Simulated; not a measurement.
# C2H5BOSi: vertical energies of changing the electron count in Python

Aim: vertical energies of changing the electron count, for C2H5BOSi, run from a script. SMILES: O=C1BC[SiH2]1.

Program: the Python package of the program. Level of theory: CAM-B3LYP/def2-SVPD. These are calculated values, not measurements.

## Step 1: The system

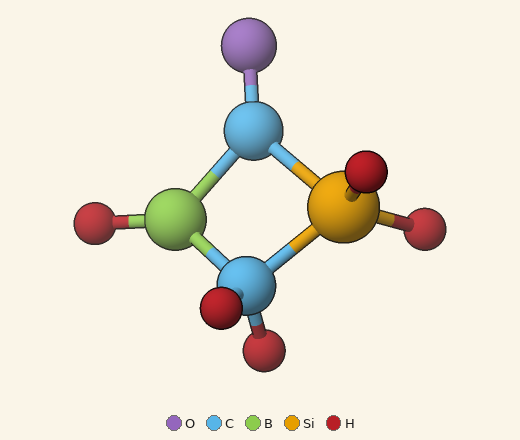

The structure that the script starts from, seen from a chosen angle (oxygen purple, carbon blue, boron green, silicon amber, hydrogen red).

The script holds or builds the structure itself.

## Step 2: The script

ip.py

```python
# -*- coding: utf-8 -*-
"""Removing and adding an electron on C2H5BOSi at fixed geometry."""

import dft as az


def total_energy(molecule, charge=0, unpaired=0):
    calc = (
        molecule.calculation()
        .basis(gaussian="def2-SVPD")
        .functional("CAM-B3LYP")
        .scf(lower_state_search="off")
    )
    if charge:
        calc = calc.charge(charge)
    if unpaired:
        calc = calc.spin("collinear", total=unpaired)
    report = calc.run().report
    if report["published_state_doubts"]:
        print("  doubts:", report["published_state_doubts"])
    return report["free_energy_ev"]


def main():
    geometry_ang = [
        ("O", [1.1609, 0.13, 2.2788]),
        ("C", [0.5715, 0.0164, 1.1826]),
        ("B", [0.0705, -1.2826, 0.3104]),
        ("C", [-0.3776, -0.3809, -0.8823]),
        ("Si", [-0.0193, 1.152, -0.1415]),
        ("H", [0.1526, -2.4322, 0.5163]),
        ("H", [0.14, -0.5682, -1.813]),
        ("H", [-1.51, -0.4886, -1.009]),
        ("H", [-1.1893, 1.9536, 0.3472]),
        ("H", [1.0839, 1.8494, -0.7866]),
    ]
    system = az.Crystal.molecule()
    for symbol, xyz in geometry_ang:
        system = system.atom(symbol, xyz)

    # delta-SCF style differences, no relaxation
    parent = total_energy(system, 0, 0)
    cation = total_energy(system, 1, 1)
    print(f"E(N)   = {parent:.5f} eV")
    print(f"E(N-1) = {cation:.5f} eV  (1 unpaired)")
    print(f"vertical ionisation energy {cation - parent:.3f} eV")
    anion = total_energy(system, -1, 1)
    print(f"E(N+1) = {anion:.5f} eV  (1 unpaired)")
    print(f"vertical electron affinity {parent - anion:.3f} eV" + ("" if anion < parent else " (unbound in this basis)"))
    print(f"fundamental gap IP - EA = {cation + anion - 2 * parent:.3f} eV")


if __name__ == "__main__":
    main()
```

## Step 3: What the engine is handed

The engine receives this input (first run):

```yaml
crystal:
  periodic: [false, false, false]
  atoms:
    - { symbol: O, position_ang: [1.1609, 0.13, 2.2788] }
    - { symbol: C, position_ang: [0.5715, 0.0164, 1.1826] }
    - { symbol: B, position_ang: [0.0705, -1.2826, 0.3104] }
    - { symbol: C, position_ang: [-0.3776, -0.3809, -0.8823] }
    - { symbol: Si, position_ang: [-0.0193, 1.152, -0.1415] }
    - { symbol: H, position_ang: [0.1526, -2.4322, 0.5163] }
    - { symbol: H, position_ang: [0.14, -0.5682, -1.813] }
    - { symbol: H, position_ang: [-1.51, -0.4886, -1.009] }
    - { symbol: H, position_ang: [-1.1893, 1.9536, 0.3472] }
    - { symbol: H, position_ang: [1.0839, 1.8494, -0.7866] }
basis:
  gaussian:
    orbitals: def2-SVPD
hamiltonian:
  xc: cam_b3lyp
scf:
  lower_state_search: "off"
```

## Step 4: Running it

The run is started by

```bash
python ip.py
```

Log:

```text
E(N)   = -12745.54606 eV
E(N-1) = -12736.96268 eV  (1 unpaired)
vertical ionisation energy 8.583 eV
E(N+1) = -12746.95980 eV  (1 unpaired)
vertical electron affinity 1.414 eV
fundamental gap IP - EA = 7.170 eV
```

It took 18 s on 1 thread of Arm Neoverse V2, shared host; peak memory 0.46 GiB.

## Step 5: What changed from run to run

The engine's inputs for the other runs:

Run 2, against run 1:

```diff
@@ -18,0 +19,4 @@
+magnetization:
+  spin_polarized: true
+  initial_magnetization: 1.0
+total_charge: 1.0
```

Run 3, against run 1:

```diff
@@ -18,0 +19,4 @@
+magnetization:
+  spin_polarized: true
+  initial_magnetization: 1.0
+total_charge: -1.0
```

## Step 6: What each run gave

The 3 runs, in the order started:

| run | system | unpaired or total moment | energy (eV) | <S²> | SCF cycles | CPU time (s) |
| --- | --- | --- | --- | --- | --- | --- |
| 1 | C2H5BOSi | not set | -12745.5461 | 0.00 | 22 | 3.6 |
| 2 | C2H5BOSi, charge +1 | 1 | -12736.9627 | 0.76 | 26 | 7 |
| 3 | C2H5BOSi, charge -1 | 1 | -12746.9598 | 0.76 | 27 | 7.4 |

Totals carry meaning only in balanced differences at one level of theory.

## Step 7: Outcome

```
                  quantity     value
vertical ionisation energy  8.583 eV
vertical electron affinity  1.414 eV
             runs compared         3
```

**Reading.** The ionisation energy is a difference of two total energies at the neutral geometry. The anion lies below the neutral molecule at this geometry. At this unrelaxed geometry removing an electron costs 8.58 eV and adding one releases 1.41 eV. The geometry is a force-field or estimated start, not a minimum of this method, and the basis set is short of its limit. All parts are taken at fixed geometry, without zero-point energy. At an unrelaxed start these energies can be a whole eV from those at the minimum, and a small affinity can change sign.
